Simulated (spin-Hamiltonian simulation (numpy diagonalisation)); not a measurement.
# Magnetic moment of Nb⁴⁺ against temperature and field

Computed from a spin Hamiltonian for Nb⁴⁺ in a powder, as isolated centres without exchange between them. Spin S = 1/2; g⊥ = 1.9072 and g∥ = 1.9556. χ is taken as moment over field at 1 T.

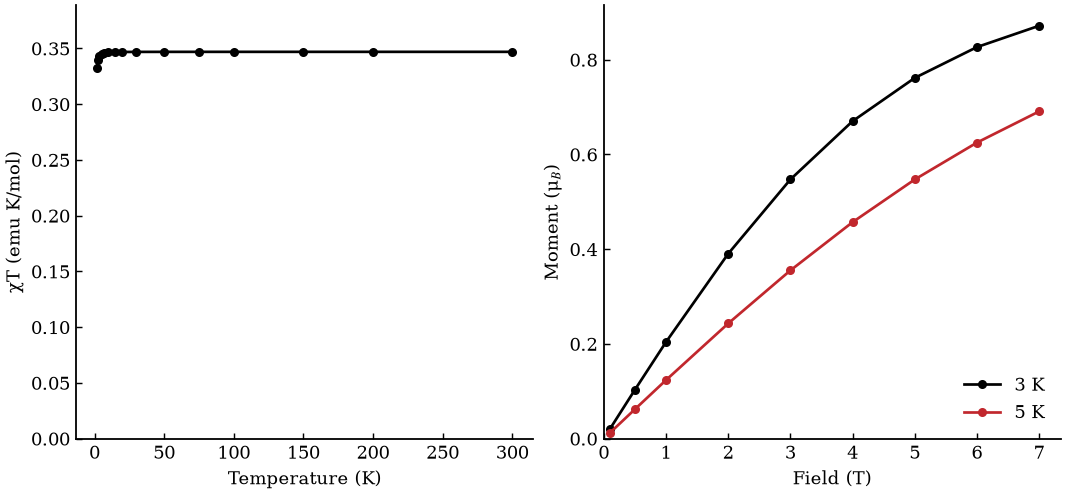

At 300 K χT is 0.347 emu K/mol, an effective moment of 1.67 μ_B. Free spins with S = 1/2 and these g values give the same: N_A μ_B² g² S(S + 1)/3k_B = 0.347. On cooling to 1.8 K it falls by 4.1 %. The field of 1 T used here begins to saturate the spins at such temperatures, which accounts for it. At 3 K and 7 T the moment is 0.87 μ_B, short of g S = 0.96 μ_B, as the temperature still disorders the spins.
